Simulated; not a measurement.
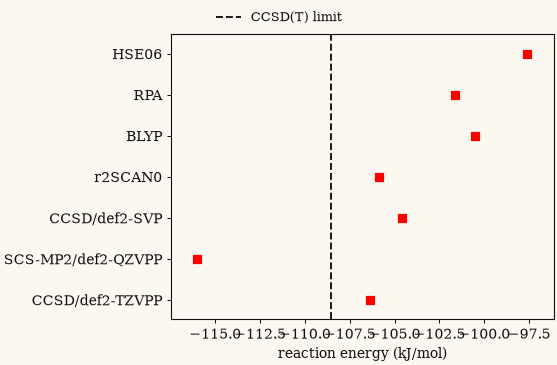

Electronic reaction energy of CH₈AlBSi (CB[SiH2][AlH2]) + CH₄Se (C[SeH]) → CH₅AlSe (C[Se][AlH2]) + CH₇BSi (CB[SiH3]) (SMILES in brackets) at several levels (functionals in def2-TZVPP unless a basis is named), isolated molecules at PBE0-D4 triple-zeta geometries, minima by their frequencies, no zero-point or thermal terms. The line is frozen-core CCSD(T) at the basis limit (MP2 extrapolated from triple and quadruple zeta, plus CCSD(T) less MP2 in a smaller set). RPA holds a correlation term that converges slowly with the basis, so part of the distance to the limit is basis error. The distance of CCSD/def2-SVP, SCS-MP2/def2-QZVPP and CCSD/def2-TZVPP to the limit includes basis error.

Question: Which level comes closest to the line (CCSD(T) limit), and which misses most?

Answer: Closest CCSD/def2-TZVPP (−106.4 kJ/mol), against −108.5 kJ/mol; farthest HSE06 (−97.6 kJ/mol).

Question: What do zero-point energy and temperature add?

Answer: Zero-point change 2.5 kJ/mol; at 298.15 K and 1 bar the CCSD(T) limit plus thermal terms gives an enthalpy of reaction of −107.2 and a free energy of −104.8 kJ/mol (harmonic PBE0-D4 modes, ideal gas).

Caveats: no scalar relativity up to krypton; outer-core shells are correlated without core-valence functions, which makes the correlated values less sure; one conformer of each flexible molecule.
